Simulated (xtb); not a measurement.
**CH4BrGa (SMILES [CH3][GaH][Br]): GFN2-xTB**

What is the electronic atomisation energy of CH4BrGa at GFN2-xTB? 

The results are computed with xtb 6.7.1.

6 further runs of the same task are left out: 6 set aside as unsound or not needed.

## 1. Starting point

CH4BrGa has 7 atoms, charge 0, and is taken as a singlet. SMILES: `[CH3][GaH][Br]`. The shape comes from GFN2-xTB, which is rough for such elements, and wasn't checked as a minimum.

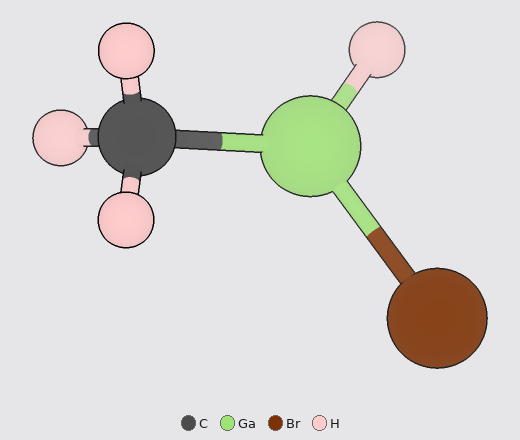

The structure, seen from a chosen angle (carbon dark grey, gallium green, bromine brown, hydrogen pink).

## 2. Energy and gradient at GFN2-xTB

struc.tmol

```
$coord
     -1.518716194578      1.075688801921     -0.444728146169  c
      1.730573390410     -0.869406298157      0.109982060453  ga
      1.911571358626     -3.796610962463      3.284362901861  br
     -1.219667035356      3.114325345167     -0.315036242236  h
     -2.872912832746      0.506522190445      1.016181326256  h
     -2.340425805349      0.676503055355     -2.295620398934  h
      4.309577118993     -0.707003235006     -1.355141501230  h
$end
```

Command:

```bash
xtb struc.tmol --grad --json -c 0 --gfn 2 -P 1 > xtb.out
```

What it wrote:

```text
* xtb version 6.7.1
[...]
          :  # basis functions                  28          :
[...]
          :  # electrons                        18          :
[...]
          :  Hamiltonian                  GFN2-xTB          :
[...]
          :  net charge                          0          :
          :  unpaired electrons                  0          :
[...]
   *** convergence criteria satisfied after 14 iterations ***
[...]
         ::                     SUMMARY                     ::
         :::::::::::::::::::::::::::::::::::::::::::::::::::::
         :: total energy              -9.502897899798 Eh    ::
         :: gradient norm              0.000836414273 Eh/a0 ::
         :: HOMO-LUMO gap              4.685628940971 eV    ::
         ::.................................................::
         :: SCC energy                -9.565361904442 Eh    ::
         :: -> isotropic ES            0.016318857762 Eh    ::
         :: -> anisotropic ES         -0.001810839342 Eh    ::
         :: -> anisotropic XC         -0.013707584752 Eh    ::
         :: -> dispersion             -0.003375145845 Eh    ::
         :: repulsion energy           0.062464004644 Eh    ::
         :: add. restraining           0.000000000000 Eh    ::
         :: total charge               0.000000000000 e     ::
         :::::::::::::::::::::::::::::::::::::::::::::::::::::
[...]
         9        2.0000           -0.4267525             -11.6125 (HOMO)
        10                         -0.2545588              -6.9269 (LUMO)
[...]
     #   Z          covCN         q      C6AA      α(0)
     1   6 c        3.628    -0.153    23.932     7.046
     2  31 ga       2.572     0.114   215.856    32.948
     3  35 br       0.817    -0.123   188.119    22.113
     4   1 h        0.924     0.071     2.074     2.252
     5   1 h        0.924     0.084     1.940     2.178
     6   1 h        0.924     0.071     2.074     2.252
     7   1 h        0.899    -0.064     4.454     3.302
[...]
     #   Z sym  total        # sym  WBO       # sym  WBO       # sym  WBO
 ---------------------------------------------------------------------------
     1   6 c    3.979 --     2 ga   0.945     4 h    0.931     6 h    0.931
                             5 h    0.920     7 h    0.151     3 br   0.101
     2  31 ga   3.161 --     3 br   1.263     1 c    0.945     7 h    0.759
     3  35 br   1.453 --     2 ga   1.263     1 c    0.101
     4   1 h    0.995 --     1 c    0.931
     5   1 h    0.993 --     1 c    0.920
     6   1 h    0.995 --     1 c    0.931
     7   1 h    0.996 --     2 ga   0.759     1 c    0.151
 ---------------------------------------------------------------------------
[...]
molecular dipole:
                 x           y           z       tot (Debye)
 q only:       -0.575       0.561      -0.338
   full:       -0.576       1.613      -1.511       5.807
molecular quadrupole (traceless):
[...]
          | TOTAL ENERGY               -9.502897899798 Eh   |
          | GRADIENT NORM               0.000836414273 Eh/α |
          | HOMO-LUMO GAP               4.685628940971 eV   |
           -------------------------------------------------
[...]
```

Standard error:

```text
normal termination of xtb
```

Run time: 0.038 s. Hardware: 1 thread of Intel Xeon Platinum 8488C (Sapphire Rapids), shared host.

## 3. The Br atom: a single-point energy at GFN2-xTB

xtb.inp

```
$chrg 0
$spin 1
$end
```

start.xyz

```xyz
1
start
Br     0.00000     0.00000     0.00000
```

Command:

```bash
xtb --sp --input xtb.inp -P 1 -- start.xyz | tee start.out
```

What it wrote, cut to the lines that bear on the results:

```text
* xtb version 6.7.1
[...]
          :  # basis functions                  10          :
[...]
          :  # electrons                         7          :
[...]
          :  Hamiltonian                  GFN2-xTB          :
[...]
          :  net charge                          0          :
          :  unpaired electrons                  1          :
[...]
   *** convergence criteria satisfied after 3 iterations ***
[...]
         ::                     SUMMARY                     ::
         :::::::::::::::::::::::::::::::::::::::::::::::::::::
         :: total energy              -4.048339371234 Eh    ::
         :: gradient norm              0.000000000000 Eh/a0 ::
         :: HOMO-LUMO gap             12.636804000000 eV    ::
         ::.................................................::
         :: SCC energy                -4.048339371234 Eh    ::
         :: -> isotropic ES            0.000000000000 Eh    ::
         :: -> anisotropic ES          0.000000000000 Eh    ::
         :: -> anisotropic XC          0.000000000000 Eh    ::
         :: -> dispersion              0.000000000000 Eh    ::
         :: repulsion energy           0.000000000000 Eh    ::
         :: add. restraining           0.000000000000 Eh    ::
         :: total charge               0.000000000000 e     ::
         :::::::::::::::::::::::::::::::::::::::::::::::::::::
[...]
         4        1.6667           -0.4626308             -12.5888 (HOMO)
         5                          0.0017632               0.0480 (LUMO)
[...]
molecular dipole:
                 x           y           z       tot (Debye)
 q only:        0.000       0.000       0.000
   full:        0.000       0.000       0.000       0.000
molecular quadrupole (traceless):
[...]
          | TOTAL ENERGY               -4.048339371234 Eh   |
          | GRADIENT NORM               0.000000000000 Eh/α |
          | HOMO-LUMO GAP              12.636804000000 eV   |
           -------------------------------------------------
[...]
```

Standard error:

```text
normal termination of xtb
```

Wall time 0.034 s (1 thread of Intel Xeon Platinum 8488C (Sapphire Rapids), shared host).

## 4. The C atom: the energy at GFN2-xTB

mol.xyz

```xyz
1

C      0.00000     0.00000     0.00000
```

Run the same way, it converges to -1.79330 Eh (log not shown).

## 5. The Ga atom: a single-point energy at GFN2-xTB

.CHRG

```
0
```

.UHF

```
1
```

input.xyz

```xyz
1

Ga     0.00000     0.00000     0.00000
```

Run the same way, it converges to -1.08111 Eh (log not shown).

## 6. The H atom: the energy at GFN2-xTB

in.coord

```
$coord angs
     0.0000000     0.0000000     0.0000000  H
$end
```

Run the same way, it converges to -0.39348 Eh (log not shown).

## 7. Results

Level: GFN2-xTB.

| quantity | value |
| --- | --- |
| molecule: total energy | -9.50290 Eh |
| molecule: dipole moment | 5.81 D |
| molecule: HOMO energy | -11.61 eV |
| molecule: LUMO energy | -6.93 eV |
| molecule: HOMO–LUMO gap | 4.69 eV |
| molecule: dispersion energy | -8.86 kJ/mol |
| molecule: largest force on an atom | 0.022 eV/Å |
| molecule: mean polarisability (D4 model) | 72.1 bohr³ |
| Br atom: total energy | -4.04834 Eh |
| Br atom: dipole moment | 0.00 D |
| Br atom: HOMO energy (partly filled) | -12.59 eV |
| Br atom: LUMO energy | 0.05 eV |
| Br atom: mean polarisability (D4 model) | 20.8 bohr³ |
| C atom: total energy | -1.79330 Eh |
| C atom: dipole moment | 0.00 D |
| C atom: HOMO energy (partly filled) | -12.88 eV |
| C atom: LUMO energy | -12.88 eV |
| C atom: mean polarisability (D4 model) | 12.3 bohr³ |
| Ga atom: total energy | -1.08111 Eh |
| Ga atom: dipole moment | 0.00 D |
| Ga atom: HOMO energy (partly filled) | -4.47 eV |
| Ga atom: LUMO energy | -4.47 eV |
| Ga atom: mean polarisability (D4 model) | 56.3 bohr³ |
| H atom: total energy | -0.39348 Eh |
| H atom: dipole moment | 0.00 D |
| H atom: HOMO energy (partly filled) | -10.71 eV |
| electronic atomisation energy | 27.381 eV |

**Reading.** The method runs without spin polarisation, so open shells lack the exchange term that lowers high spin: such energies come out too high. Taking the molecule apart into free atoms costs 27.38 eV (631 kcal/mol), before zero-point energy and without spin-orbit coupling. Tight-binding and semi-empirical models aren't fitted to free atoms, so this value can be far from the true one.
